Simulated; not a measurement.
## Gaps and decay in MoS2/WS2 stacks

How do the layer thicknesses change the gap of MoS2/WS2? The crystals are MoS2 3R layers and WS2 3R layers, on a common net of side 3.17 Å (+0.0 % and +0.0 % against typed lattice constants near PBE's). Layer spacings come from each crystal relaxed along the normal on that net, and the joins take the mean spacing. The stacks are then relaxed. The first steps treat the bulk crystals alone.

Main program and level: unnamed code; PBE+D3(BJ) DFT, plane waves, PAW files, in the first sound run; inputs show where later runs differ.

## Step 1: The starting structure

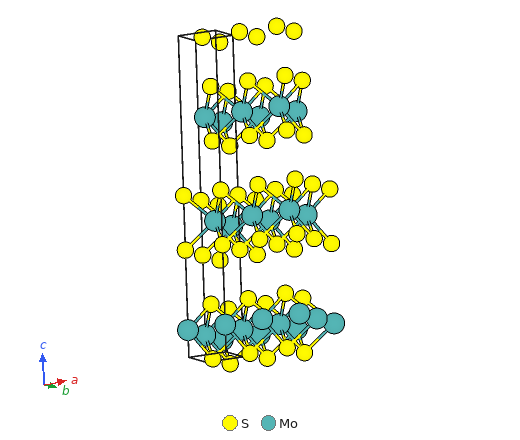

The cell as given, from a free direction (sulfur yellow, molybdenum teal). 3×2×1 cells are drawn. Bonds to atoms that aren't drawn are left out. Some periodic images of atoms are drawn too.

As a file:

```cif
data_structure
_symmetry_space_group_name_H-M 'P 1'
_symmetry_Int_Tables_number 1
_cell_length_a 3.1700
_cell_length_b 3.1700
_cell_length_c 18.4000
_cell_angle_alpha 90.000
_cell_angle_beta 90.000
_cell_angle_gamma 120.000
_cell_volume 160.13
loop_
_atom_site_label
_atom_site_type_symbol
_atom_site_fract_x
_atom_site_fract_y
_atom_site_fract_z
_atom_site_occupancy
S1 S 0.33333 0.66667 0.00000 1
Mo2 Mo 0.00000 0.00000 0.08478 1
S3 S 0.33333 0.66667 0.16957 1
S4 S 0.00000 0.00000 0.33333 1
Mo5 Mo 0.66667 0.33333 0.41812 1
S6 S 0.00000 0.00000 0.50290 1
S7 S 0.66667 0.33333 0.66667 1
Mo8 Mo 0.33333 0.66667 0.75145 1
S9 S 0.66667 0.33333 0.83623 1
```

## Step 2: Relaxing along the normal, crystal MoS2 3R layers

The crystal is held to the common net and relaxed along the normal.

input.yaml

```yaml
crystal:
  lattice:
    - [3.17, 0.0, 0.0]
    - [-1.585, 2.74530053, 0.0]
    - [0.0, 0.0, 18.4]
  atoms:
    - { symbol: S, position: [0.3333333333, 0.6666666667, 0.0] }
    - { symbol: Mo, position: [0.0, 0.0, 0.0847826087] }
    - { symbol: S, position: [0.3333333333, 0.6666666667, 0.1695652174] }
    - { symbol: S, position: [0.0, 0.0, 0.3333333333] }
    - { symbol: Mo, position: [0.6666666667, 0.3333333333, 0.418115942] }
    - { symbol: S, position: [0.0, 0.0, 0.5028985507] }
    - { symbol: S, position: [0.6666666667, 0.3333333333, 0.6666666667] }
    - { symbol: Mo, position: [0.3333333333, 0.6666666667, 0.7514492754] }
    - { symbol: S, position: [0.6666666667, 0.3333333333, 0.8362318841] }
kpoints:
  mp_grid: { grid: [8, 8, 2] }
scf:
  occupations: { method: fixed }
  max_iter: 120
hamiltonian:
  xc: pbe
  dispersion: d3bj
output: {}
relax:
  f_tol: 0.01
  max_steps: 40
  cell: { fix: [a, b, angles] }
```

Launch:

```
$ dft run input.yaml --threads 8 --pin off --max-ram 20480MiB --backend cpu --events-out ev --progress --plain --runs-dir out
```

Numbers of over 12 decimals in the logs are rounded to 6 here.

Log:

```text
Engine: dft, x86_64-unknown-linux-gnu
Pseudopotentials: kind: paw
Pseudopotential: S, paw, valence charge 6, recommended cutoff 420 eV (normal), S.paw
Pseudopotential: Mo, paw, valence charge 14, recommended cutoff 420 eV (normal), Mo.paw
Functional definition: PBE
  parameter kappa = 0.804
  parameter beta = 0.066725
  exchange = pbe_x(kappa = kappa, mu = beta*pi^2/3)
  correlation = pbe_c(beta = beta)
Crystal: 9 atoms, lattice volume = 160.128 Å³
Basis set: ecut = 420 eV, 3157 PW (Γ), exchange–correlation on 48×48×250 points (8 copies of the dense FFT grid, shifted against one another)
Bands: 48, of which v1, the nominal top of the filled ones, is band 39 counted from 1 (38 counted from 0)
Symmetry: 18 space group operations
Space group: R3m (ITA 160), of the structure as read, at distance tolerance 5.4e-5 Å
k-points: 20 of 128 (time reversal used)
Non-local potential: S, projectors of the file, l = 0: 2, l = 1: 2, l = 2: 2
Non-local potential: Mo, projectors of the file, l = 0: 3, l = 1: 2, l = 2: 2, l = 3: 1
PAW form: soft (Blöchl's): semilocal exchange-correlation on the pseudo side does not see the compensation charge
PAW one-centre angular grid: S, 110 points (default); XC on 64 Gauss nodes
PAW one-centre angular grid: Mo, 590 points (default); XC on 64 Gauss nodes
Initial density: superposition of atomic densities (neutral atoms: chi_scale 0, normalization atom), corrected by the library's trained network
Initial wavefunctions: pseudopotential atomic-orbital guess
Functional: x = pbe(κ = 0.804, μ = 0.219515), c = pbe(β = 0.066725)
SCF iter   1: F=—  HF=-20292.106660 eV  |F-HF|=—  |Δ(HF+E_count)|=         —  Δρ=5.44e-3  dr2=1.22e-2  ethr=1.77e-3  ⟨swp⟩=5.0  Hψ=3184  notcnv=0  defer=102
preconditioner: auto → Resta (q_TF=auto, 2.420 Å⁻¹)  ε∞=8.7  [insulator: Δε(μ)=0.984 eV  Ē_g=7.777 eV  n_scr=44 (ndim 8)  ℏωp=21.6 eV  f_vac=0.014  ε∞_Penn≈8.7]
SCF iter   2: F=—  HF=-20292.120705 eV  |F-HF|=—  |Δ(HF+E_count)|=   1.40e-2  Δρ=3.12e-3  dr2=3.73e-3  ethr=1.56e-5  ⟨swp⟩=2.0  Hψ=1707  notcnv=0  defer=133
SCF iter   3: F=—  HF=-20292.128062 eV  |F-HF|=—  |Δ(HF+E_count)|=   7.36e-3  Δρ=4.98e-4  dr2=9.51e-4  ethr=4.79e-6  ⟨swp⟩=2.0  Hψ=1433  notcnv=0  defer=133
SCF iter   4: F=—  HF=-20292.127995 eV  |F-HF|=—  |Δ(HF+E_count)|=   6.66e-5  Δρ=1.19e-4  dr2=1.59e-5  ethr=1.22e-6  ⟨swp⟩=2.0  Hψ=1248  notcnv=0  defer=83
SCF iter   5: F=—  HF=-20292.127777 eV  |F-HF|=—  |Δ(HF+E_count)|=   2.18e-4  Δρ=5.48e-5  dr2=4.71e-6  ethr=2.04e-8  ⟨swp⟩=2.0  Hψ=1341  notcnv=0  defer=53
SCF iter   6: F=-20292.127782 eV  HF=-20292.127782 eV  |F-HF|=6.12e-8  |Δ(HF+E_count)|=   4.64e-6  Δρ=8.32e-6  dr2=8.50e-8  ethr=1.28e-10  ⟨swp⟩=4.0  Hψ=4332  notcnv=0
SCF 1 converged in 6 iterations: F = -20292.127782 eV  dr2 = 8.50e-8
  greatest PAW one-centre occupation: 0.998 electrons in one spin orbital (limit 2), on the Mo atom at site 7 (counted from 0), in its partial waves of l = 0
relax step   1: F+E_penalty+E_count = -20292.12778200 eV  Δ(F+E_penalty+E_count) = +0.000e0 eV  max|allowed force component| = 2.865e-2 eV/Å  Δτ_max = 0.0000 Å  P = -1.436 GPa  Ω = 160.128 Å³  fix = [a, b, alpha, beta, gamma]  reactions: a -1.679, b -1.679 GPa  (6 SCF iters, dr2 threshold 1.00e-7 eV, accepted)
Crystal: 9 atoms, lattice volume = 154.187 Å³
Basis set: ecut = 420 eV, 3023 PW (Γ), exchange–correlation on 48×48×250 points (8 copies of the dense FFT grid, shifted against one another)
Initial density: handed on by an earlier stage of this run
Initial wavefunctions: those handed on with the density
iter 1 solved again at ethr=4.29e-5 eV; its pass at ethr=3.10e-3 eV (dr2=3.35e-2 eV) is discarded
SCF iter   1: F=—  HF=-20292.144855 eV  |F-HF|=—  |Δ(HF+E_count)|=         —  Δρ=5.21e-3  dr2=3.36e-2  ethr=4.29e-5  ⟨swp⟩=2.9  Hψ=4322  notcnv=0  defer=50
automatic band count: iteration 1 solves 44 bands in place of 48: the levels show a gap, and the empty bands left out lie too high to hold charge; the band table lists the bands solved (type scf.n_extra_bands for more)
preconditioner: auto → Resta (q_TF=auto, 2.435 Å⁻¹)  ε∞=9.7  [insulator: Δε(μ)=0.763 eV  Ē_g=7.450 eV  n_scr=42 (ndim 8)  ℏωp=22.0 eV  f_vac=0.003  ε∞_Penn≈9.7]
SCF iter   2: F=—  HF=-20292.139849 eV  |F-HF|=—  |Δ(HF+E_count)|=   5.01e-3  Δρ=2.66e-3  dr2=8.59e-3  ethr=4.29e-5  ⟨swp⟩=2.1  Hψ=1247  notcnv=0  defer=55
SCF iter   3: F=—  HF=-20292.139073 eV  |F-HF|=—  |Δ(HF+E_count)|=   7.77e-4  Δρ=1.32e-3  dr2=2.26e-3  ethr=1.10e-5  ⟨swp⟩=2.2  Hψ=1197  notcnv=0  defer=54
SCF iter   4: F=—  HF=-20292.139116 eV  |F-HF|=—  |Δ(HF+E_count)|=   4.32e-5  Δρ=2.24e-4  dr2=1.30e-4  ethr=2.90e-6  ⟨swp⟩=2.0  Hψ=1299  notcnv=0  defer=52
SCF iter   5: F=—  HF=-20292.138964 eV  |F-HF|=—  |Δ(HF+E_count)|=   1.52e-4  Δρ=6.12e-5  dr2=1.51e-5  ethr=1.67e-7  ⟨swp⟩=2.0  Hψ=1354  notcnv=0  defer=38
SCF iter   6: F=-20292.138971 eV  HF=-20292.138971 eV  |F-HF|=1.67e-7  |Δ(HF+E_count)|=   6.66e-6  Δρ=1.20e-5  dr2=2.69e-7  ethr=1.15e-9  ⟨swp⟩=4.0  Hψ=3812  notcnv=0
SCF 2 converged in 6 iterations: F = -20292.138971 eV  dr2 = 2.69e-7
relax step   2: F+E_penalty+E_count = -20292.13897070 eV  Δ(F+E_penalty+E_count) = -1.119e-2 eV  max|allowed force component| = 7.004e-2 eV/Å  Δτ_max = 0.0593 Å  P = -0.925 GPa  Ω = 154.187 Å³  energy of the carried Pulay correction = +6.880e-4 eV  fix = [a, b, alpha, beta, gamma]  reactions: a -1.488, b -1.488 GPa  (6 SCF iters, dr2 threshold 9.00e-7 eV, accepted)
Crystal: 9 atoms, lattice volume = 156.446 Å³
Basis set: ecut = 420 eV, 3049 PW (Γ), exchange–correlation on 48×48×250 points (8 copies of the dense FFT grid, shifted against one another)
iter 1 solved again at ethr=8.01e-6 eV; its pass at ethr=3.10e-3 eV (dr2=6.25e-3 eV) is discarded
SCF iter   1: F=—  HF=-20292.144589 eV  |F-HF|=—  |Δ(HF+E_count)|=         —  Δρ=2.23e-3  dr2=6.50e-3  ethr=8.01e-6  ⟨swp⟩=3.2  Hψ=4257  notcnv=0  defer=53
automatic band count: iteration 1 solves 44 bands in place of 48: the levels show a gap, and the empty bands left out lie too high to hold charge; the band table lists the bands solved (type scf.n_extra_bands for more)
preconditioner: auto → Resta (q_TF=auto, 2.429 Å⁻¹)  ε∞=9.6  [insulator: Δε(μ)=0.862 eV  Ē_g=7.422 eV  n_scr=42 (ndim 8)  ℏωp=21.8 eV  f_vac=0.010  ε∞_Penn≈9.6]
SCF iter   2: F=—  HF=-20292.143633 eV  |F-HF|=—  |Δ(HF+E_count)|=   9.56e-4  Δρ=1.13e-3  dr2=1.61e-3  ethr=8.01e-6  ⟨swp⟩=2.1  Hψ=1273  notcnv=0  defer=55
SCF iter   3: F=—  HF=-20292.143486 eV  |F-HF|=—  |Δ(HF+E_count)|=   1.47e-4  Δρ=5.62e-4  dr2=4.16e-4  ethr=2.06e-6  ⟨swp⟩=2.5  Hψ=1220  notcnv=0  defer=36
SCF iter   4: F=—  HF=-20292.143514 eV  |F-HF|=—  |Δ(HF+E_count)|=   2.78e-5  Δρ=9.82e-5  dr2=2.39e-5  ethr=5.33e-7  ⟨swp⟩=2.1  Hψ=1341  notcnv=0  defer=23
SCF iter   5: F=—  HF=-20292.143299 eV  |F-HF|=—  |Δ(HF+E_count)|=   2.15e-4  Δρ=2.85e-5  dr2=3.85e-6  ethr=3.07e-8  ⟨swp⟩=2.0  Hψ=1372  notcnv=0  defer=22
SCF iter   6: F=-20292.143300 eV  HF=-20292.143300 eV  |F-HF|=3.44e-8  |Δ(HF+E_count)|=   1.29e-6  Δρ=5.18e-6  dr2=5.07e-8  ethr=3.93e-10  ⟨swp⟩=4.0  Hψ=3707  notcnv=0
SCF 3 converged in 6 iterations: F = -20292.143300 eV  dr2 = 5.07e-8
relax step   3: F+E_penalty+E_count = -20292.14329994 eV  Δ(F+E_penalty+E_count) = -4.329e-3 eV  max|allowed force component| = 4.724e-2 eV/Å  Δτ_max = 0.0264 Å  P = -0.856 GPa  Ω = 156.446 Å³  energy of the carried Pulay correction = +4.233e-4 eV  fix = [a, b, alpha, beta, gamma]  reactions: a -1.391, b -1.391 GPa  (6 SCF iters, dr2 threshold 3.07e-7 eV, accepted)
[...]
relax step   4: F+E_penalty+E_count = -20292.14369944 eV  Δ(F+E_penalty+E_count) = -3.995e-4 eV  max|allowed force component| = 3.074e-3 eV/Å  Δτ_max = 0.0050 Å  P = -0.986 GPa  Ω = 156.127 Å³  energy of the carried Pulay correction = +4.605e-4 eV  fix = [a, b, alpha, beta, gamma]  reactions: a -1.479, b -1.479 GPa  (5 SCF iters, dr2 threshold 1.39e-7 eV, accepted)
Basis set: ecut = 420 eV, 3035 PW (Γ), exchange–correlation on 48×48×240 points (8 copies of the dense FFT grid, shifted against one another)
Initial wavefunctions: pseudopotential atomic-orbital guess (no wavefunctions were taken with the density)
iter 1 solved again at ethr=8.73e-8 eV; its pass at ethr=3.10e-3 eV (dr2=6.81e-5 eV) is discarded
SCF iter   1: F=—  HF=-20292.143359 eV  |F-HF|=—  |Δ(HF+E_count)|=         —  Δρ=4.42e-5  dr2=4.83e-7  ethr=8.73e-8  ⟨swp⟩=3.7  Hψ=5944  notcnv=0  defer=134
preconditioner: auto → Resta (q_TF=auto, 2.430 Å⁻¹)  ε∞=8.8  [insulator: Δε(μ)=0.844 eV  Ē_g=7.803 eV  n_scr=42 (ndim 8)  ℏωp=21.8 eV  f_vac=0.009  ε∞_Penn≈8.8]
SCF iter   2: F=—  HF=-20292.143225 eV  |F-HF|=—  |Δ(HF+E_count)|=   1.34e-4  Δρ=2.30e-5  dr2=1.29e-7  ethr=6.20e-10  ⟨swp⟩=2.0  Hψ=1465  notcnv=0  defer=105
SCF iter   3: F=—  HF=-20292.143225 eV  |F-HF|=—  |Δ(HF+E_count)|=   1.27e-7  Δρ=2.85e-6  dr2=2.47e-8  ethr=1.65e-10  ⟨swp⟩=2.0  Hψ=1663  notcnv=0  defer=105
SCF iter   4: F=—  HF=-20292.143225 eV  |F-HF|=—  |Δ(HF+E_count)|=   1.35e-9  Δρ=1.26e-6  dr2=2.92e-9  ethr=3.17e-11  ⟨swp⟩=2.0  Hψ=1259  notcnv=0  defer=105
SCF iter   5: F=—  HF=-20292.143225 eV  |F-HF|=—  |Δ(HF+E_count)|=   2.14e-9  Δρ=4.07e-7  dr2=7.93e-10  ethr=3.74e-12  ⟨swp⟩=2.0  Hψ=1338  notcnv=0  defer=105
SCF iter   6: F=-20292.143225 eV  HF=-20292.143225 eV  |F-HF|=7.28e-12  |Δ(HF+E_count)|=  5.28e-10  Δρ=1.66e-7  dr2=8.45e-11  ethr=1.00e-12  ⟨swp⟩=3.0  Hψ=3654  notcnv=0
SCF 5 converged in 6 iterations: F = -20292.143225 eV  dr2 = 8.45e-11
relax step   5: F+E_penalty+E_count = -20292.14322489 eV  Δ(F+E_penalty+E_count) = +4.745e-4 eV  max|allowed force component| = 3.117e-3 eV/Å  Δτ_max = 0.0000 Å  P = -0.985 GPa  Ω = 156.127 Å³  fix = [a, b, alpha, beta, gamma]  reactions: a -1.478, b -1.478 GPa  stress off target by 1.35e-4 GPa on what of the cell is left free  SCF on the basis re-selected at this cell (its energy is not comparable with the rows above)  (6 SCF iters)
basis re-selected at this cell: Δ(F+E_penalty+E_count) = +4.745e-4 eV, ΔP = +0.001 GPa vs the last step (what re-selecting the basis moved, of the pressure what is left beyond the Pulay correction that the steps carried, after the strain that the cell walked since its last selection, with what the two solves' SCF thresholds leave and, on support functions, any second-order correction that the steps lacked; it is no measure of the basis error at this ecutwfc). The dense FFT grid was sized anew with the basis: this SCF ran on 24×24×120 points, the steps before it on 24×24×125, so part of this shift can come from that change (see relax.cell in the input reference). [rest of the remark cut]
SCF converged after 6 iterations
Free energy (F): -20292.143225 eV
Harris-Foulkes:  -20292.143225 eV  (|F-HF|=7.28e-12)
Internal energy: -20292.143225 eV  (E = F + TS)
E sigma→0 (E₀):  -20292.143225 eV
Fermi energy:    11.550866 eV
--- Per-component energies (eV) ---
  E_band       = -432.122198
  E_kinetic    = 1970.006984
  E_local      = -5547.433311  (includes V_loc(G=0)·N_el)
  E_nonlocal   = 597.811065
  E_hartree    = 2112.008107
  E_xc         = -1136.465028
  E_vxc        = -1216.361618  (∫ρ·V_xc dr)
  E_paw        = -13204.698334  (= ΣΔE_a)
  E_vpaw       = -460.161053  (= ΣTr[D̂ρ^β])
  E_aug_tail   = 0.000120  (compensation charges beyond the density's cutoff)
  E_ewald      = -5079.441937
  E_disp       = -3.930892  (pairwise vdW)
  E_smearing   = -0.000000  (= −TS)
  E_closure    = -0.000000  (closes the sum)
  Σ components = -20292.143225   (vs F -20292.143225, Δ=0.00e0)
--- Forces (eV/Å), atoms counted from 1 ---
  atom   1  S      0.00000000     0.00000000    -0.00237832
  atom   2  Mo    -0.00000000     0.00000000     0.00311692
  atom   3  S     -0.00000000    -0.00000000    -0.00073965
  atom   4  S      0.00000000    -0.00000000    -0.00237832
  atom   5  Mo     0.00000000     0.00000000     0.00311692
  atom   6  S      0.00000000    -0.00000000    -0.00073965
  atom   7  S      0.00000000    -0.00000000    -0.00237832
  atom   8  Mo     0.00000000    -0.00000000     0.00311692
  atom   9  S      0.00000000    -0.00000000    -0.00073965
  max |Σ_I F_I| component: 3.14e-6 eV/Å
--- Stress (GPa, compression-positive) ---
       -1.478000       0.000000      -0.000000
        0.000000      -1.478000       0.000000
       -0.000000       0.000000      -0.000135
  P = ⅓ Tr σ = -0.9854 GPa (-9.854 kbar)
--- Relaxed structure (4 steps of the walk, 4 accepted, 1 SCFs on fresh bases) ---
  F+E_penalty+E_count = -20292.14322489 eV   max|allowed force component| = 3.117e-3 eV/Å   (the final SCF, on the basis selected at the relaxed cell)
  cell:  # Å, volume = 156.1265 Å³
    - [3.170000, 0, 0]
    - [-1.585000, 2.745301, 0]
    - [0, 0, 17.940209]
  atoms:
    - { symbol: S, position: [0.333333, 0.666667, -0.00203567] }
    - { symbol: Mo, position: [0, 0, 0.084751] }
    - { symbol: S, position: [0.333333, 0.666667, 0.171633] }
    - { symbol: S, position: [0, 0, 0.331298] }
    - { symbol: Mo, position: [0.666667, 0.333333, 0.418084] }
    - { symbol: S, position: [0, 0, 0.504966] }
    - { symbol: S, position: [0.666667, 0.333333, 0.664631] }
    - { symbol: Mo, position: [0.333333, 0.666667, 0.751417] }
    - { symbol: S, position: [0.666667, 0.333333, 0.838300] }
```

Elapsed: 11 s, on 8 threads of Intel Xeon at 2.70GHz, shared host; peak memory 0.69 GiB; 66 s of CPU time.

Step by step:

```tsv
step	energy less that of the first step (eV)	largest force component (eV/Å)	pressure (GPa)	volume (Å³)
1	0.0000	0.0286	-1.44	160.13
2	-0.0112	0.0700	-0.92	154.19
3	-0.0155	0.0472	-0.86	156.45
4	-0.0159	0.0031	-0.99	156.13
5*	-0.0154	0.0031	-0.99	156.13
```

Relaxation steps marked * repeat the geometry before them on a plane-wave basis chosen anew for their cell, so energy and pressure can jump there.

The run keeps the 18 symmetry operations that it works with, so distortions that break them were not tested.

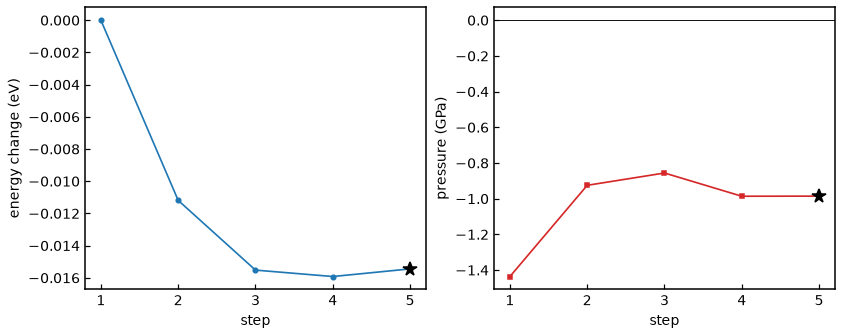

Energy and pressure along the relaxation. Stars mark steps on a basis chosen anew.

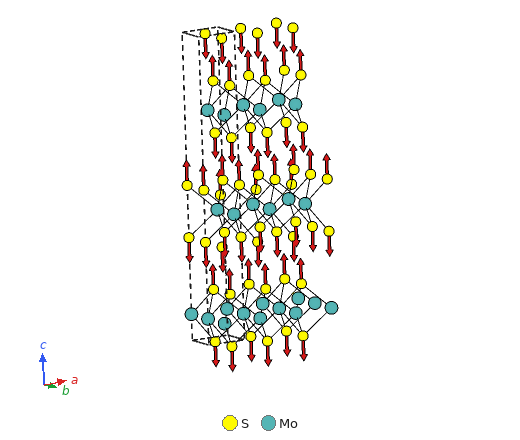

Displacements in the relaxation, exaggerated, measured against the changing cell; the longest in the cell stands for 0.04 Å. Bonds to atoms that aren't drawn are left out. 3×2×1 cells are drawn. Some periodic images of atoms are drawn too.

```tsv
conventional cell, symmetrised	before	after	change
a (Å)	3.170	3.170	+0.0 %
b (Å)	3.170	3.170	+0.0 %
c (Å)	18.400	17.940	-2.5 %
volume (Å³/atom)	17.79	17.35	-2.5 %
```

The atoms that moved most (Å, as changes of fractional coordinates times the final cell):

```tsv
atom	dx	dy	dz	length
S3	0.000	0.000	0.037	0.037
S9	0.000	0.000	0.037	0.037
S6	0.000	0.000	0.037	0.037
S4	0.000	0.000	-0.037	0.037
S1	0.000	0.000	-0.037	0.037
S7	0.000	0.000	-0.037	0.037
```

Numbers from this step:

- free energy: -20292.1432 eV
- Fermi energy: 11.55 eV
- pressure: -0.9854 GPa

The relaxation ends with a largest force component of 0.0031 eV/Å.

## Step 3: The bulk crystal and its band edges, crystal MoS2 3R layers

This step: PBE DFT, plane waves, PAW files.

The band edges of this cell are searched, off the mesh as well.

input.yaml

```yaml
crystal:
  lattice:
    - [3.17, 0.0, 0.0]
    - [-1.585, 2.74530053, 0.0]
    - [0.0, 0.0, 17.9402087986]
  atoms:
    - { symbol: S, position: [0.3333333333, 0.6666666667, -0.0020356748] }
    - { symbol: Mo, position: [0.0, 0.0, 0.0847506497] }
    - { symbol: S, position: [0.3333333333, 0.6666666667, 0.1716328512] }
    - { symbol: S, position: [0.0, 0.0, 0.3312976585] }
    - { symbol: Mo, position: [0.6666666667, 0.3333333333, 0.4180839831] }
    - { symbol: S, position: [0.0, 0.0, 0.5049661845] }
    - { symbol: S, position: [0.6666666667, 0.3333333333, 0.6646309919] }
    - { symbol: Mo, position: [0.3333333333, 0.6666666667, 0.7514173164] }
    - { symbol: S, position: [0.6666666667, 0.3333333333, 0.8382995178] }
kpoints:
  mp_grid: { grid: [12, 12, 2] }
  band_path: { path: [VBM, CBM], npoints: 24 }
scf:
  occupations: { method: fixed }
  max_iter: 120
hamiltonian:
  xc: pbe
output:
  eigenvalues: true
checkpoint:
  write: MoS2.run
  compress: false
  write_wavefunctions: false
```

Log:

```text
[...]
Crystal: 9 atoms, lattice volume = 156.127 Å³
Basis set: ecut = 420 eV, 3035 PW (Γ)
Bands: 48, of which v1, the nominal top of the filled ones, is band 39 counted from 1 (38 counted from 0)
Symmetry: 18 space group operations
[...]
k-points: 38 of 288 (time reversal used)
[...]
SCF iter   1: F=—  HF=-20288.192789 eV  |F-HF|=—  |Δ(HF+E_count)|=         —  Δρ=5.55e-3  dr2=1.49e-2  ethr=1.77e-3  ⟨swp⟩=5.0  Hψ=6077  notcnv=0  defer=206
[...]
SCF iter   7: F=-20288.212761 eV  HF=-20288.212761 eV  |F-HF|=1.16e-9  |Δ(HF+E_count)|=   8.92e-8  Δρ=1.97e-6  dr2=7.36e-9  ethr=1.28e-10  ⟨swp⟩=8.4  Hψ=5821  notcnv=0
SCF 1 converged in 7 iterations: F = -20288.212761 eV  dr2 = 7.36e-9
[...]
NSCF: frozen V_eff on 34 k-points
[...]
SCF converged after 7 iterations
Free energy (F): -20288.212761 eV
[...]
Internal energy: -20288.212761 eV  (E = F + TS)
E sigma→0 (E₀):  -20288.212761 eV
Fermi energy:    11.550940 eV
[...]
--- Band table (eV; the first three rows and the last of 38) ---
  k-point 0: bands = [... 35 lower, 10.2247, 10.4817, 11.4374, 11.4374, 13.4069, 13.4069, 13.4929, 13.4929, ... 5 higher]
  k-point 1: bands = [... 35 lower, 9.3722, 11.0622, 11.0622, 11.5509, 13.4316, 13.4316, 13.4316, 13.4316, ... 5 higher]
  k-point 2: bands = [... 35 lower, 10.2313, 10.5549, 11.2291, 11.2365, 13.3477, 13.3753, 13.4047, 13.4975, ... 5 higher]
  k-point 37: bands = [... 35 lower, 8.5929, 10.7019, 10.7019, 10.7019, 12.4056, 12.4056, 12.4056, 13.6346, ... 5 higher]
```

Wall time 19 s (8 threads); peak memory 0.74 GiB; 2.2 min of CPU time.

The column dr2 measures how far the density is from self-consistency, as an energy; F and HF (Harris–Foulkes) agree once it is small.

Numbers from this step:

- free energy: -20288.2128 eV
- gap on the k-mesh: 0.7754 eV
- gap on path: 0.7499 eV, by band count; negative where bands overlap
- edge places on path: 0, 0.7486 1/A along the path

The electronic bands at the labelled points (eV, zero at the Fermi level (highest filled level under fixed occupations); v1 is the highest filled band, c1 the lowest empty one):

```tsv
point	v4	v3	v2	v1	c1	c2	c3	c4
VBM	-2.18	-0.49	-0.49	0.00	1.88	1.88	1.88	1.88
CBM	-1.82	-1.68	-1.68	-1.61	0.75	1.29	1.29	1.65
```

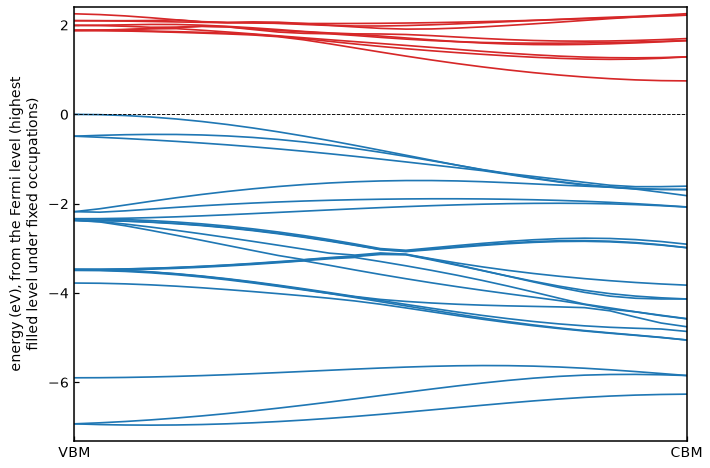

Electronic bands along the path; lines of filled and empty bands in two colours.

The searched edges give 0.750 eV, under the 0.775 eV of the mesh, which misses an edge.

(Part 1 of 5 ends here.)

[Logs are printed without paths, hosts, clocks, repeated set-up lines and the standing remarks that a program may print on its own settings, such as how far it seeks lower states.]

[Hosts, paths, dates, database ids (printed as entryN), source tags and the programs' standing remarks are cut or masked in the printed files.]
